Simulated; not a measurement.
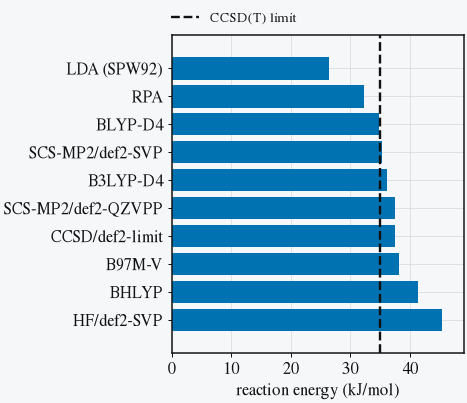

Electronic reaction energy of SnClF ([F][Sn][Cl]) [singlet] + H₂S (S) → SnHSF ([F][Sn][SH]) [singlet] + HCl (Cl) (SMILES in brackets) at several levels (functionals in def2-TZVPP unless a basis is named), isolated molecules at PBE0-D4 triple-zeta geometries, minima by their frequencies, no zero-point or thermal terms. The line is frozen-core CCSD(T) at the basis limit (MP2 extrapolated from triple and quadruple zeta, plus CCSD(T) less MP2 in a smaller set). RPA holds a correlation term that converges slowly with the basis, so part of the distance to the limit is basis error. No dispersion term is added to BHLYP. The distance of SCS-MP2/def2-SVP, SCS-MP2/def2-QZVPP and HF/def2-SVP to the limit includes basis error. Core potentials past Kr.

What range do the values span, the line included?

Answer. From 26.4 kJ/mol (LDA (SPW92)) to 45.4 kJ/mol (HF/def2-SVP).

Give the values.

Answer.
```csv
level,kJ/mol,less CCSD(T) limit
LDA (SPW92),26.4,−8.6
RPA,32.3,−2.8
BLYP-D4,34.9,−0.1
SCS-MP2/def2-SVP,35.3,0.2
B3LYP-D4,36.2,1.2
SCS-MP2/def2-QZVPP,37.4,2.4
CCSD/def2-limit,37.6,2.5
B97M-V,38.1,3.1
BHLYP,41.4,6.3
HF/def2-SVP,45.4,10.4
CCSD(T) limit,35.0,0.0
```

Caveats: outer-core shells are correlated without core-valence functions, which makes the correlated values less sure; spin-orbit coupling is left out, and with Sn it can shift these values.
